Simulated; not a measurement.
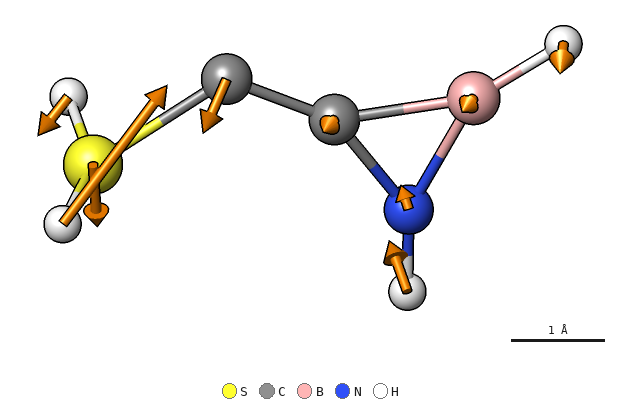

A relaxation of C₂H₄BNS. The starting structure is drawn; orange arrows show the displacements, at their true length. The two geometries are superimposed by the best rigid fit.

Style: ball-and-stick. Shown at a tilt.

The run was meant to prepare an end point of a later path (hydrogen shift) calculation, from a guessed geometry; whether the relaxed structure still is that end point isn't judged here.

Computed with RKS B3LYP/def2-SVP. (no spin polarisation; force threshold 0.02 eV/Å; at most 50 steps)

Atoms of which element are displaced furthest, and by how much?

Answer. Hydrogen: up to 1.90 Å, against 0.89 Å for sulfur.

What did the optimiser do to the structure, and how much energy did it gain?

Answer. The energy falls by 6.767 eV in 45 accepted moves (47 points after the start). Largest force component: 4.6 eV/Å at the start, 0.015 eV/Å at the end. The line search rejected the trial steps at points 15, 43 of the run, counted from 0. The largest move after the best rigid fit is that of an H atom, 1.90 Å. By element the largest moves are H 1.90 Å, S 0.89 Å, C 0.66 Å, B 0.29 Å, N 0.29 Å. Near-neighbour distances that change, for instance: C–H 2.532 → 1.093 Å, H–S 1.380 → 2.501 Å, B–N 1.559 → 1.375 Å, H–S 1.477 → 1.359 Å. New bonds form: C–H (2.53 → 1.09 Å). Bonds break: H–S (1.38 → 2.50 Å). Among the angles between lasting bonds that change: C–C–B 145.1° → 167.0°, C–C–N 151.7° → 137.1°, C–N–H 145.1° → 135.3°. Cost: 3.3 min on 2 threads of AMD EPYC 7R43 64-Core Processor (Zen 3), with other jobs on the host, peak memory 0.21 GiB.
